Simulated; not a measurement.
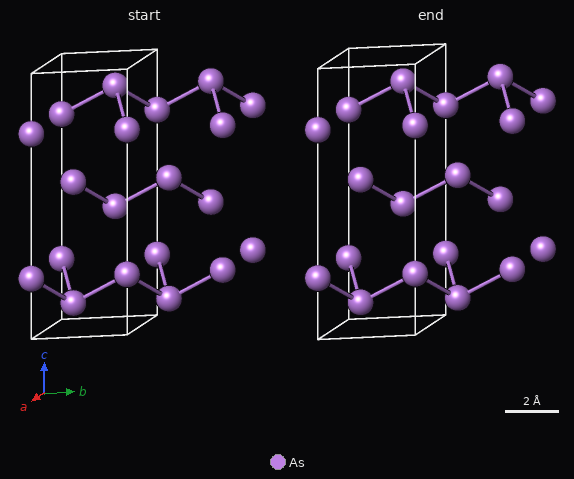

The structure of solid As (built on the A7 type) (coarse preliminary run) before (left) and after (right) a relaxation, at one scale.

The picture is a ball-and-stick view of the conventional cell (3 times the calculation's cell), repeated 1 × 2 × 1 with one cell outlined, seen slightly off an axis. Lengths and directions refer to the drawn axes.

The calculation used DFT PBE, scalar-relativistic, plane waves, PAW.

Input
```yaml
crystal:
  lattice:
    - [1.87975, 1.0852741685, 3.4857666667]
    - [-1.87975, 1.0852741685, 3.4857666667]
    - [0.0, -2.170548337, 3.4857666667]
  atoms:
    - { symbol: As, position: [0.22754, 0.22754, 0.22754] }
    - { symbol: As, position: [0.77246, 0.77246, 0.77246] }
basis:
  ecutwfc: 600
  ecutrho_ratio: 5
kpoints:
  mp_grid: { grid: [6, 6, 6] }
hamiltonian:
  xc: pbe
scf:
  occupations: { method: gaussian, width: 0.05 }
output:
  forces: true
  stress: true
  eigenvalues: true
relax:
  f_tol: 0.03
  max_steps: 60
  cell: { stress_tol: 0.3 }
```

### Summarise the run.

The largest moves relative to the cell, 0.013 Å, are those of As1 and As2. As2 goes along +c. Cell: a 3.760 → 3.822 Å (+1.7 %), b 3.759 → 3.822 Å (+1.7 %), c 10.457 → 10.664 Å (+2.0 %). Volume +5.4 %. Near-neighbour distances that change, for instance: As1–As2 2.516 → 2.547 Å. The space group stays R-3m (No. 166). After 4 accepted moves (5 points after the start) the energy has fallen by 11.0 meV per atom. The largest force component goes from 0.11 to 0.00021 eV/Å. The pressure goes from 3.46 to 0.01 GPa. At 1 point the geometry stayed and the basis and grid were re-selected for the new cell (energy shift of less than 0.05 meV per atom at most each time).

Timing: a run of the PBE cell relaxation behind this (2 atoms in its input) needed 4.2 s on 4 threads (processor not recorded). The program was a development build.
